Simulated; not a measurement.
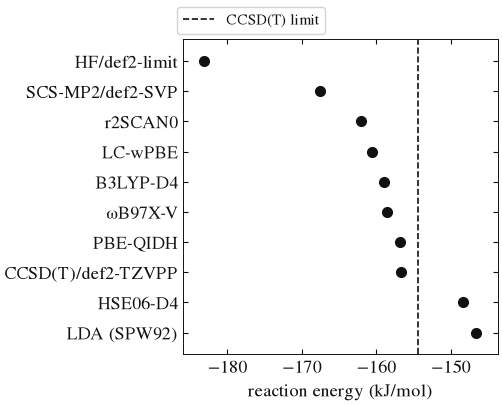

Electronic reaction energy of C₃H₉AlS (C[CH](C)[AlH][SH]) + H₂O (O) → AlH₃SO ([OH][AlH][SH]) + C₃H₈ (CCC) (SMILES in brackets) at several levels (functionals in def2-TZVPP unless a basis is named), isolated molecules at PBE0-D4 triple-zeta geometries, minima by their frequencies, no zero-point or thermal terms. The line is frozen-core CCSD(T) at the basis limit (MP2 extrapolated from triple and quadruple zeta, plus CCSD(T) less MP2 in a smaller set). PBE-QIDH holds a correlation term that converges slowly with the basis, so part of the distance to the limit is basis error. No dispersion term is added to r2SCAN0, LC-wPBE and PBE-QIDH. The distance of SCS-MP2/def2-SVP and CCSD(T)/def2-TZVPP to the limit includes basis error.

### What range do the values span, the line included?

From −183.1 kJ/mol (HF/def2-limit) to −146.5 kJ/mol (LDA (SPW92)).

### Give the values.

```csv
level,kJ/mol,less CCSD(T) limit
HF/def2-limit,−183.1,−28.8
SCS-MP2/def2-SVP,−167.5,−13.2
r2SCAN0,−162.0,−7.7
LC-wPBE,−160.6,−6.3
B3LYP-D4,−159.0,−4.7
ωB97X-V,−158.5,−4.2
PBE-QIDH,−156.9,−2.5
CCSD(T)/def2-TZVPP,−156.7,−2.3
HSE06-D4,−148.3,6.0
LDA (SPW92),−146.5,7.8
CCSD(T) limit,−154.3,0.0
```

Caveats: one conformer of each flexible molecule.
